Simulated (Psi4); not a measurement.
**C3H3NO (oxazole): HF/def2-TZVP (density fitting, sweep point 9)**

Wanted: a single-point energy of C3H3NO (oxazole). 

Program for the calculation: Psi4 1.11.

### Step 1. The molecule

The species is C3H3NO (8 atoms), typed as a singlet with charge 0. SMILES: `c1cocn1`. The shape is that of a PBE0-D4/def2-TZVP optimisation.

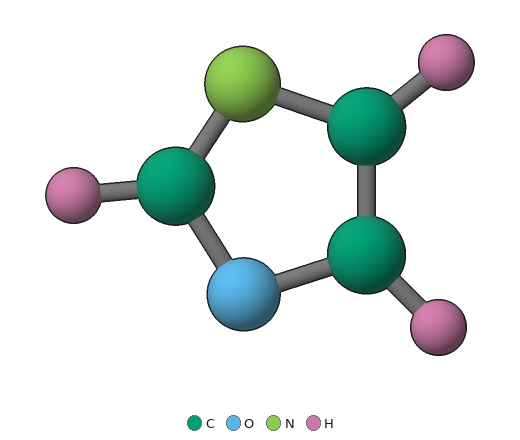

Viewed from a chosen angle; carbon teal, oxygen blue, nitrogen green, hydrogen pink.

### Step 2. The energy at HF/def2-TZVP (density fitting, sweep point 9)

calc.dat

```
memory 1600 MB

molecule {
  0 1
  C     -0.061900     0.929600     0.395600
  C      1.003400     0.196300     0.014100
  O      0.543600    -0.991000    -0.459600
  C     -0.792200    -0.904500    -0.335200
  N     -1.214100     0.202900     0.162800
  H     -0.086300     1.920900     0.818200
  H      2.069100     0.345200     0.007300
  H     -1.369200    -1.756600    -0.659100
  symmetry c1
}

set {
  basis def2-TZVP
  reference rhf
  scf_type df
  diis false
  scf_initial_accelerator none
  maxiter 80
}

E, wfn = energy("hf", return_wfn=True)
```

Launch:

```bash
psi4 -n 1 calc.dat calc.out
```

calc.out:

```text
Psi4 1.11 release

   => Loading Basis Set <=

    Name: DEF2-TZVP
    Role: ORBITAL
    Keyword: BASIS

         ---------------------------------------------------------
                                   SCF
                              RHF Reference
                        1 Threads,   1525 MiB Core
         ---------------------------------------------------------

  ==> Geometry <==

    Molecular point group: c1
    Full point group: C1

    Geometry (in Angstrom), charge = 0, multiplicity = 1:

       Center              X                  Y                   Z               Mass
    ------------   -----------------  -----------------  -----------------  -----------------
         C            0.023526978855     1.072156377222     0.453695844535    12.000000000000
         C            1.088826978855     0.338856377222     0.072195844535    12.000000000000
         O            0.629026978855    -0.848443622778    -0.401504155465    15.994914619570
         C           -0.706773021145    -0.761943622778    -0.277104155465    12.000000000000
         N           -1.128673021145     0.345456377222     0.220895844535    14.003074004430
         H           -0.000873021145     2.063456377222     0.876295844535     1.007825032230
         H            2.154526978855     0.487756377222     0.065395844535     1.007825032230
         H           -1.283773021145    -1.614043622778    -0.601004155465     1.007825032230

  Running in c1 symmetry.

  Rotational constants: A =      0.34038  B =      0.32704  C =      0.16679 [cm^-1]
  Rotational constants: A =  10204.20052  B =   9804.41337  C =   5000.15649 [MHz]
  Nuclear repulsion =  164.211462562789649

  Charge       = 0
  Multiplicity = 1
  Electrons    = 36
  Nalpha       = 18
  Nbeta        = 18

  ==> Algorithm <==

  SCF Algorithm Type is DF.
  DIIS disabled.
  MOM disabled.
  Fractional occupation disabled.
  Guess Type is SAD.
  Energy threshold   = 1.00e-06
  Density threshold  = 1.00e-06
  Integral threshold = 1.00e-12

  ==> Primary Basis <==

  Basis Set: DEF2-TZVP
    Blend: DEF2-TZVP
    Number of shells: 67
    Number of basis functions: 173
    Number of Cartesian functions: 198
    Spherical Harmonics?: true
    Max angular momentum: 3

   => Loading Basis Set <=

    Name: (DEF2-TZVP AUX)
    Role: JKFIT
    Keyword: DF_BASIS_SCF

  ==> Integral Setup <==

  DFHelper Memory: AOs need 0.104 GiB; user supplied 1.118 GiB.
  SCF_SUBTYPE=INCORE selected. In-core MEM_DF algorithm will be used.
  Using in-core AOs.

  ==> MemDFJK: Density-Fitted J/K Matrices <==

    J tasked:                   Yes
    K tasked:                   Yes
    wK tasked:                   No
    Memory [MiB]:              1144
    Algorithm:                 Core
    Schwarz Cutoff:           1E-12
    Mask sparsity (%):       0.3408
    Fitting Condition:        1E-10

   => Auxiliary Basis Set <=

  Basis Set: (DEF2-TZVP AUX)
    Blend: DEF2-UNIVERSAL-JKFIT
    Number of shells: 143
    Number of basis functions: 433
    Number of Cartesian functions: 513
    Spherical Harmonics?: true
    Max angular momentum: 4

  Minimum eigenvalue in the overlap matrix is 1.4845376073E-04.
  Reciprocal condition number of the overlap matrix is 1.7091171846E-05.
    Using symmetric orthogonalization.

  ==> Pre-Iterations <==

  SCF Guess: Superposition of Atomic Densities via on-the-fly atomic UHF (no occupation information).

   -------------------------
    Irrep   Nso     Nmo
   -------------------------
     A        173     173
   -------------------------
    Total     173     173
   -------------------------

  ==> Iterations <==

                           Total Energy        Delta E     RMS |[F,P]|

   @DF-RHF iter SAD:  -244.34323299712162   -2.44343e+02   0.00000e+00
   @DF-RHF iter   1:  -244.62828099108273   -2.85048e-01   2.48365e-03
   @DF-RHF iter   2:  -244.70090849943011   -7.26275e-02   1.43083e-03
   @DF-RHF iter   3:  -244.71445424515710   -1.35457e-02   1.05202e-03
   @DF-RHF iter   4:  -244.71976280897994   -5.30856e-03   8.38201e-04
   @DF-RHF iter   5:  -244.72266636496457   -2.90356e-03   6.87878e-04
   @DF-RHF iter   6:  -244.72443125020052   -1.76489e-03   5.77682e-04
   @DF-RHF iter   7:  -244.72560324842141   -1.17200e-03   4.88915e-04
   @DF-RHF iter   8:  -244.72640726563566   -8.04017e-04   4.16858e-04
   @DF-RHF iter   9:  -244.72697437294335   -5.67107e-04   3.56144e-04
   @DF-RHF iter  10:  -244.72738153382494   -4.07161e-04   3.04910e-04
   @DF-RHF iter  11:  -244.72767504627018   -2.93512e-04   2.61122e-04
   @DF-RHF iter  12:  -244.72788920093089   -2.14155e-04   2.23732e-04
   @DF-RHF iter  13:  -244.72804483814284   -1.55637e-04   1.91659e-04
   @DF-RHF iter  14:  -244.72815896718413   -1.14129e-04   1.64197e-04
   @DF-RHF iter  15:  -244.72824218475137   -8.32176e-05   1.40631e-04
   @DF-RHF iter  16:  -244.72830327858222   -6.10938e-05   1.20448e-04
   @DF-RHF iter  17:  -244.72834789534414   -4.46168e-05   1.03136e-04
   @DF-RHF iter  18:  -244.72838064802116   -3.27527e-05   8.83131e-05
   @DF-RHF iter  19:  -244.72840458867603   -2.39407e-05   7.56062e-05
   @DF-RHF iter  20:  -244.72842215642868   -1.75678e-05   6.47293e-05
   @DF-RHF iter  21:  -244.72843500514125   -1.28487e-05   5.54092e-05
   @DF-RHF iter  22:  -244.72844442977990   -9.42464e-06   4.74326e-05
   @DF-RHF iter  23:  -244.72845132562762   -6.89585e-06   4.06001e-05
   @DF-RHF iter  24:  -244.72845638208346   -5.05646e-06   3.47529e-05
   @DF-RHF iter  25:  -244.72846008292166   -3.70084e-06   2.97457e-05
   @DF-RHF iter  26:  -244.72846279589086   -2.71297e-06   2.54606e-05
   @DF-RHF iter  27:  -244.72846478196578   -1.98607e-06   2.17917e-05
   @DF-RHF iter  28:  -244.72846623760864   -1.45564e-06   1.86519e-05
   @DF-RHF iter  29:  -244.72846730341121   -1.06580e-06   1.59639e-05
   @DF-RHF iter  30:  -244.72846808445053   -7.81039e-07   1.36636e-05
   @DF-RHF iter  31:  -244.72846865638684   -5.71936e-07   1.16944e-05
   @DF-RHF iter  32:  -244.72846907546756   -4.19081e-07   1.00091e-05
   @DF-RHF iter  33:  -244.72846938237731   -3.06910e-07   8.56660e-06
   @DF-RHF iter  34:  -244.72846960724482   -2.24868e-07   7.33204e-06
   @DF-RHF iter  35:  -244.72846977193558   -1.64691e-07   6.27532e-06
   @DF-RHF iter  36:  -244.72846989259403   -1.20658e-07   5.37094e-06
   @DF-RHF iter  37:  -244.72846998096833   -8.83743e-08   4.59686e-06
   @DF-RHF iter  38:  -244.72847004571125   -6.47429e-08   3.93437e-06
   @DF-RHF iter  39:  -244.72847009313230   -4.74211e-08   3.36733e-06
   @DF-RHF iter  40:  -244.72847012787315   -3.47409e-08   2.88203e-06
   @DF-RHF iter  41:  -244.72847015331917   -2.54460e-08   2.46665e-06
   @DF-RHF iter  42:  -244.72847017196020   -1.86410e-08   2.11116e-06
   @DF-RHF iter  43:  -244.72847018561447   -1.36543e-08   1.80689e-06
   @DF-RHF iter  44:  -244.72847019561704   -1.00026e-08   1.54647e-06
   @DF-RHF iter  45:  -244.72847020294446   -7.32743e-09   1.32359e-06
   @DF-RHF iter  46:  -244.72847020831111   -5.36664e-09   1.13283e-06
   @DF-RHF iter  47:  -244.72847021224260   -3.93149e-09   9.69562e-07
  Energy and wave function converged.

  ==> Post-Iterations <==

    Orbital Energies [Eh]
    ---------------------

    Doubly Occupied:

       1A    -20.643559     2A    -15.566999     3A    -11.334321
       4A    -11.295186     5A    -11.262348     6A     -1.498385
       7A     -1.240372     8A     -1.039377     9A     -0.847636
      10A     -0.822837    11A     -0.757819    12A     -0.667244
      13A     -0.631784    14A     -0.598353    15A     -0.583174
      16A     -0.466004    17A     -0.459145    18A     -0.349284

    Virtual:

      19A      0.135621    20A      0.172298    21A      0.180432
      22A      0.188357    23A      0.197191    24A      0.206391
      25A      0.243083    26A      0.270102    27A      0.313548
      28A      0.324580    29A      0.352153    30A      0.371143
      31A      0.399909    32A      0.426827    33A      0.430736
      34A      0.479671    35A      0.502551    36A      0.532316
      37A      0.540721    38A      0.561809    39A      0.593772
      40A      0.625551    41A      0.647633    42A      0.663143
      43A      0.665528    44A      0.701985    45A      0.714466
      46A      0.726551    47A      0.737535    48A      0.779689
      49A      0.806431    50A      0.869726    51A      0.948545
      52A      0.962750    53A      0.978852    54A      1.012836
      55A      1.053789    56A      1.103817    57A      1.166225
      58A      1.177350    59A      1.222240    60A      1.242761
      61A      1.331318    62A      1.350240    63A      1.359875
      64A      1.435533    65A      1.467226    66A      1.532412
      67A      1.607884    68A      1.615228    69A      1.686310
      70A      1.691257    71A      1.708335    72A      1.712436
      73A      1.758705    74A      1.797018    75A      1.834995
      76A      1.920147    77A      1.929224    78A      2.014306
      79A      2.033440    80A      2.089670    81A      2.130655
      82A      2.132606    83A      2.191166    84A      2.237306
      85A      2.276457    86A      2.294229    87A      2.312094
      88A      2.383819    89A      2.406265    90A      2.423566
      91A      2.520792    92A      2.601467    93A      2.635553
      94A      2.660550    95A      2.680681    96A      2.751084
      97A      2.790219    98A      2.830236    99A      2.875295
     100A      2.909150   101A      2.982032   102A      3.038899
     103A      3.061934   104A      3.123399   105A      3.161379
     106A      3.203312   107A      3.225854   108A      3.249200
     109A      3.264100   110A      3.294545   111A      3.295948
     112A      3.311507   113A      3.329964   114A      3.385182
     115A      3.388173   116A      3.426830   117A      3.439528
     118A      3.508089   119A      3.542399   120A      3.596846
     121A      3.600424   122A      3.652087   123A      3.701821
     124A      3.728132   125A      3.818476   126A      3.822804
     127A      3.852145   128A      3.930895   129A      3.959181
     130A      3.961225   131A      3.978887   132A      4.131580
     133A      4.181904   134A      4.235127   135A      4.329708
     136A      4.594768   137A      4.618959   138A      4.649255
     139A      4.705165   140A      4.873818   141A      4.949196
     142A      4.955664   143A      5.024430   144A      5.037131
     145A      5.177080   146A      5.243376   147A      5.294221
     148A      5.478559   149A      5.500716   150A      5.578479
     151A      5.641898   152A      5.645933   153A      5.768441
     154A      5.860629   155A      5.889181   156A      6.042193
     157A      6.125429   158A      6.191667   159A      6.198968
     160A      6.264471   161A      6.312009   162A      6.746982
     163A      7.010930   164A      7.182215   165A      7.277242
     166A      7.284243   167A      7.676764   168A      7.736188
     169A     23.426981   170A     23.890648   171A     23.952197
     172A     33.513384   173A     45.522649

    Final Occupation by Irrep:
              A
    DOCC [    18 ]
    NA   [    18 ]
    NB   [    18 ]

  @DF-RHF Final Energy:  -244.72847021224260

   => Energetics <=

    Nuclear Repulsion Energy =            164.2114625627896487
    One-Electron Energy =                -657.7522104128861429
    Two-Electron Energy =                 248.8122776378539243
    Total Energy =                       -244.7284702122425983

Computation Completed

Properties will be evaluated at   0.000000,   0.000000,   0.000000 [a0]

Properties computed using the SCF density matrix

 Multipole Moments:

 ------------------------------------------------------------------------------------
     Multipole            Electronic (a.u.)      Nuclear  (a.u.)        Total (a.u.)
 ------------------------------------------------------------------------------------

 L = 1.  Multiply by 2.5417464519 to convert [e a0] to [Debye]
 Dipole X            :         -0.2438545            0.8217875            0.5779330
 Dipole Y            :         -0.9822741            0.8734873           -0.1087868
 Dipole Z            :         -0.4010455            0.3168133           -0.0842321
 Magnitude           :                                                    0.5940843

 ------------------------------------------------------------------------------------

	total time  =          3 seconds =       0.05 minutes

    Psi4 run time: 0:00:03.66
```

It took 4.8 s on 1 thread of INTEL XEON PLATINUM 8581C at 2.10GHz (Emerald Rapids), shared host; peak memory 0.31 GiB.

### Step 3. Outcome

At HF/def2-TZVP (density fitting, sweep point 9):

| quantity | value |
| --- | --- |
| total energy | -244.72847 Eh |
| dipole moment | 1.51 D |
| HOMO energy | -9.50 eV |
| LUMO energy | 3.69 eV |
| HOMO–LUMO gap | 13.19 eV |
